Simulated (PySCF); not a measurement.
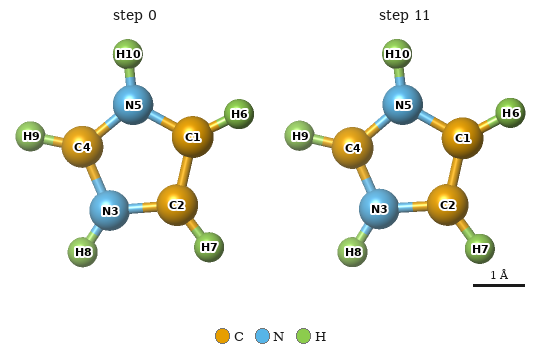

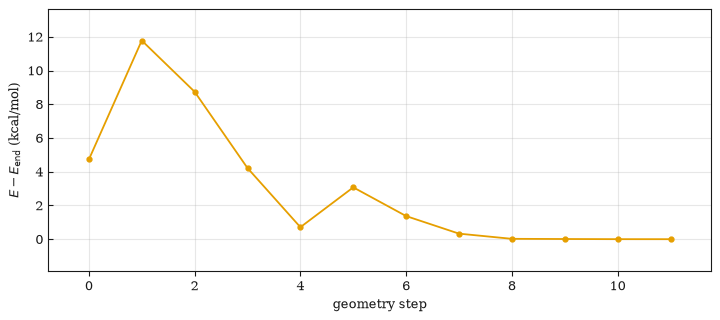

First and last geometry of a relaxation of C3H5N2 (charge +1), with the history of the run. A ball-and-stick model, seen face on.

The start comes from GFN2-xTB. Its atoms were then displaced at random by about 0.01 Å.

Theory: PySCF 2.14.0, density-fitted response routines, PBE0-D3(BJ)/def2-SVP geometry optimisation, gas phase. 

### Read the history and describe the run.

It converged. The largest move after the best rigid fit is that of H6, 0.038 Å. Largest moves by element: H 0.038 Å, N 0.031 Å, C 0.026 Å. Among the contacts that change: N3–C4 1.382 → 1.330 Å, C1–H6 1.037 → 1.087 Å, C1–C2 1.396 → 1.364 Å, C2–H7 1.056 → 1.087 Å. Among the angles between lasting bonds that change: N5–C1–H6 125.4° → 122.7°, N5–C4–H9 129.0° → 126.4°, C2–N3–H8 127.7° → 125.5°. The energy falls by 4.72 kcal/mol in 11 geometry steps. Cost: 26 s on 1 thread of Arm Neoverse V2 (shared host).

```json
{"step": "0", "E − E(0), kcal/mol": "0.00"}
{"step": "1", "E − E(0), kcal/mol": "7.05"}
{"step": "2", "E − E(0), kcal/mol": "4.02"}
{"step": "3", "E − E(0), kcal/mol": "-0.51"}
{"step": "4", "E − E(0), kcal/mol": "-4.01"}
{"step": "5", "E − E(0), kcal/mol": "-1.65"}
{"step": "6", "E − E(0), kcal/mol": "-3.35"}
{"step": "7", "E − E(0), kcal/mol": "-4.40"}
{"step": "8", "E − E(0), kcal/mol": "-4.70"}
{"step": "9", "E − E(0), kcal/mol": "-4.71"}
{"step": "10", "E − E(0), kcal/mol": "-4.72"}
{"step": "11", "E − E(0), kcal/mol": "-4.72"}
```
